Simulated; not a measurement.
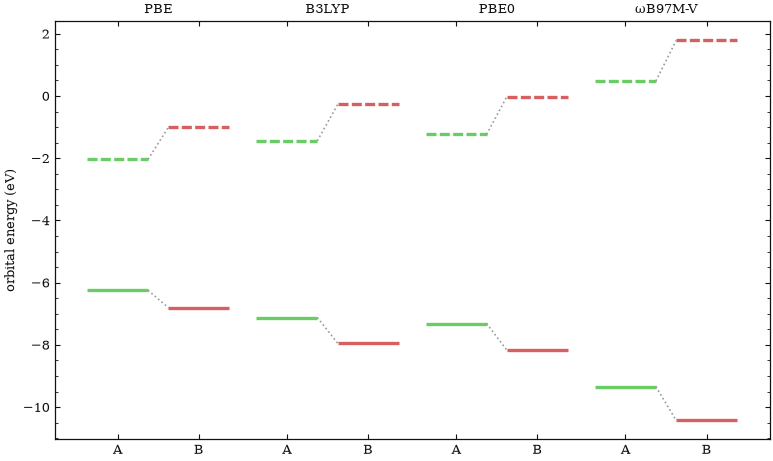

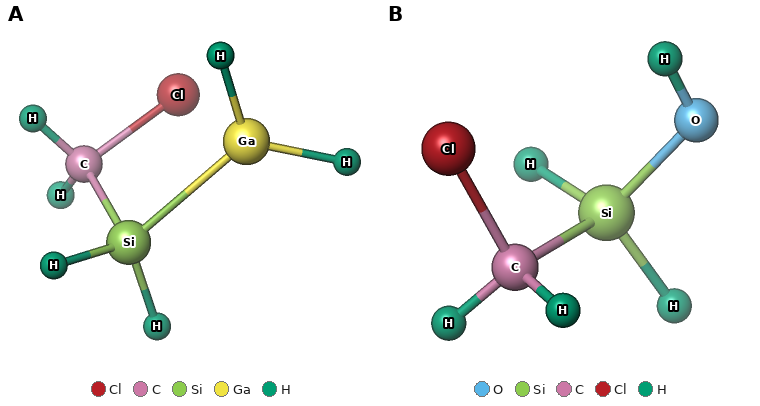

One change: A, CH₆ClGaSi (SMILES ClC[SiH2][GaH2]), becomes B, CH₅ClOSi (SMILES O[SiH2]CCl). GaH₂ on Si is replaced by OH. HOMO (solid) and LUMO (dashed) computed in def2-TZVPP at PBE0-D4/def2-TZVP geometries, both minima by their frequencies, gas phase. Empty levels above zero depend strongly on the basis.

### What does the change do to HOMO and LUMO?

PBE: the HOMO falls by 0.56 eV, the LUMO rises by 1.03 eV, and the separation goes from 4.20 to 5.80 eV. B3LYP: the HOMO falls by 0.82 eV, the LUMO rises by 1.17 eV, and the separation goes from 5.68 to 7.67 eV. PBE0: the HOMO falls by 0.86 eV, the LUMO rises by 1.22 eV, and the separation goes from 6.08 to 8.15 eV. ωB97M-V: the HOMO falls by 1.09 eV, the LUMO rises by 1.30 eV, and the separation goes from 9.82 to 12.21 eV.

### Do the functionals agree on the effect?

They agree on the direction for both levels; the HOMO shift lies between −1.09 and −0.56 eV and the LUMO shift between 1.03 and 1.30 eV, while the separations themselves differ by up to 6.4 eV between functionals.

Caveats: one conformer of each flexible molecule.
